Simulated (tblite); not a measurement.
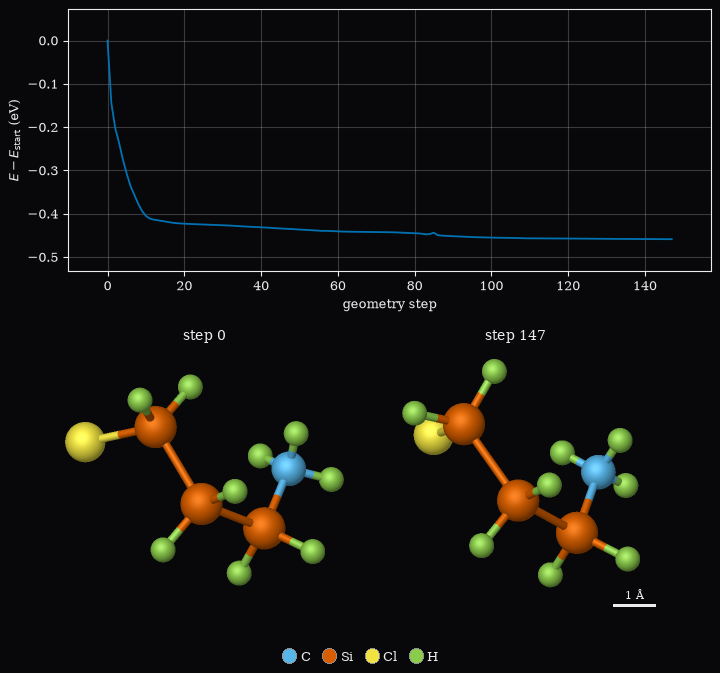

First and last geometry of a relaxation of CH$_{9}$ClSi$_{3}$, with the history of the run. A ball-and-stick model, seen from a free direction.

Method: tblite, GFN2-xTB geometry optimisation, gas phase. 

Question: What do the curves and the structures tell?

Answer: It converged. After 147 geometry steps the energy has fallen by 0.459 eV. The largest move after the best rigid fit is that of the Cl atom, 1.09 Å. Largest moves by element: Cl 1.09 Å, H 0.99 Å, Si 0.22 Å, C 0.11 Å. Some distances before and after: Si–Si 2.215 → 2.320 Å, Si–Si 2.242 → 2.328 Å, Cl–Si 2.097 → 2.040 Å, C–Si 1.847 → 1.900 Å. Bond angles that change, for instance: Si–Si–H 107.1° → 117.7°, H–Si–H 110.9° → 103.2°, Si–Si–H 104.6° → 111.5°. Among other motions, groups turn about Si–Si by about 40°. The run took 1.2 s on 1 thread of Arm Neoverse V1, on a shared host.

```csv
step,"E − E(0), eV"
0,0.0000
1,-0.1445
2,-0.2020
3,-0.2359
4,-0.2747
5,-0.3076
6,-0.3363
7,-0.3566
8,-0.3771
9,-0.3938
10,-0.4050
17,-0.4209
24,-0.4244
32,-0.4273
39,-0.4308
46,-0.4343
53,-0.4379
60,-0.4406
68,-0.4420
75,-0.4429
82,-0.4462
89,-0.4515
97,-0.4543
104,-0.4556
111,-0.4568
118,-0.4571
125,-0.4575
133,-0.4581
140,-0.4585
147,-0.4587
```
